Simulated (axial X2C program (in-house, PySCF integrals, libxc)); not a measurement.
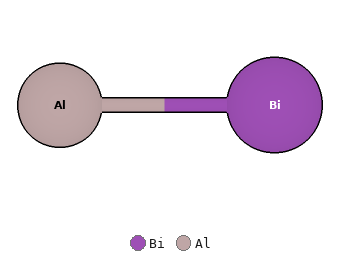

Fig. 1: The molecule at the reference distance of 2.679 Å.

**Relativistic diatomic calculation for BiAl**

BiAl. The reference is closed-shell BiAl; the roots are vertical excitation energies. The distance is the PBE0 minimum at charge 0. Computed at this level: EOM-EE-CCSD, two-component X2C with atomic mean-field Coulomb and Gaunt terms, Bi dyall-acv3z, Al dyall-av3z (cores contracted) (axial X2C program (in-house, PySCF integrals, libxc)).

**Key numbers**

- outcome: converged
- HF energy of the reference BiAl: −21779.23458 hartree
- MP2 energy of the reference BiAl: −21779.81652 hartree
- CCSD energy of the reference BiAl (with the MP2 share of the virtual spinors left out of the coupled-cluster step): −21779.80393 hartree
- CCSD(T) energy of the reference BiAl: −21779.81357 hartree
- T1 diagnostic (spinor form; for a closed shell √2 times the usual value): 0.016
- hardware: 1 thread of Intel Xeon @ 2.50GHz (Skylake/Cascade Lake), 16 GiB of memory available, shared host
- wall time: 1.9 min
- peak memory: 1.1 GiB

**The input**
```
{"zs": [83, 13], "q": 0, "bas": ["dyall-acv3z", "dyall-av3z"], "r0": 2.77, "eom": "ee", "thr": -2.0, "nmax": 88}
```

The line is the task of a batch: nuclear charges, charge, bases, a first guess of the distance and further settings. This report covers the levels named above. The log is that of the reference distance 2.679 Å.

The run was one of a batch that the task file lists, launched with:
```bash
python <driver script> task.json out
```

**The program's output**
```
two-component X2C + atomic mean field  HF
basis functions 236  fitting functions 1266  grid points 5082
iter        total energy     max residual
   1     -21779.197949999     1.08e+00
   2     -21779.233503217     1.40e-02
   3     -21779.234361653     2.71e-02
   4     -21779.234546957     4.61e-03
   5     -21779.234569138     8.28e-04
   6     -21779.234574175     9.83e-04
   7     -21779.234575483     2.63e-04
   8     -21779.234575875     9.33e-05
   9     -21779.234575977     1.06e-04
  10     -21779.234576005     2.34e-05
  11     -21779.234576010     7.92e-06
  12     -21779.234576011     4.64e-06
  13     -21779.234576011     6.96e-07
converged
one-electron -30188.18614772  Coulomb 8632.77271046  exact exchange -415.83612143  xc functional 0.00000000  nuclear repulsion 213.13259074  atomic mean-field constant -21.11760806
correlated 18  virtual 284  natural virtual 84  E(MP2) -0.581947557  MP2 remainder -0.141414226
iter   CCSD correlation   residual
   1     -0.410104503   1.75e-01
   2     -0.426263620   7.96e-02
   3     -0.427473223   4.08e-02
   4     -0.427618566   1.92e-02
   5     -0.427932662   1.01e-02
   6     -0.427928407   5.47e-03
   7     -0.427927922   2.34e-03
   8     -0.427953457   1.10e-03
   9     -0.427933897   5.19e-04
  10     -0.427941301   2.32e-04
  11     -0.427939426   9.16e-05
  12     -0.427940713   4.28e-05
  13     -0.427940970   2.06e-05
  14     -0.427941089   1.03e-05
  15     -0.427941236   5.09e-06
  16     -0.427941254   3.01e-06
(T) -0.009637975365610587  T1 0.0159  D1 0.0340  max T2 0.097
EOM-EE-CCSD roots
2*Omega      energy/Eh   energy/eV  one-particle weight
    0       0.06089110      1.6569      0.946
    0       0.06374615      1.7346      0.938
    0       0.09540005      2.5960      0.002
    0       0.13131044      3.5731      0.088
    0       0.13654599      3.7156      0.899
    2       0.00065827      0.0179      0.947
    2       0.04450035      1.2109      0.948
    2       0.06735390      1.8328      0.934
    2       0.10042000      2.7326      0.907
    4       0.00134784      0.0367      0.946
    4       0.06017924      1.6376      0.957
    4       0.08167056      2.2224      0.924
    6       0.14472401      3.9381      0.000
```

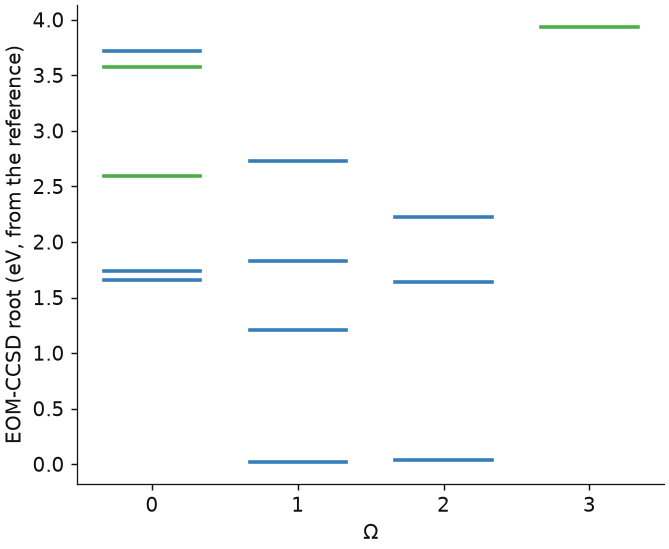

Fig. 2: EOM-CCSD roots by Ω at 2.68 Å; roots whose one-particle weight is under 0.8 have the second colour. The lowest has Ω = 1 and lies at 0.018 eV, with one-particle weight 0.95. 3 of the 13 roots are less well described at this level.
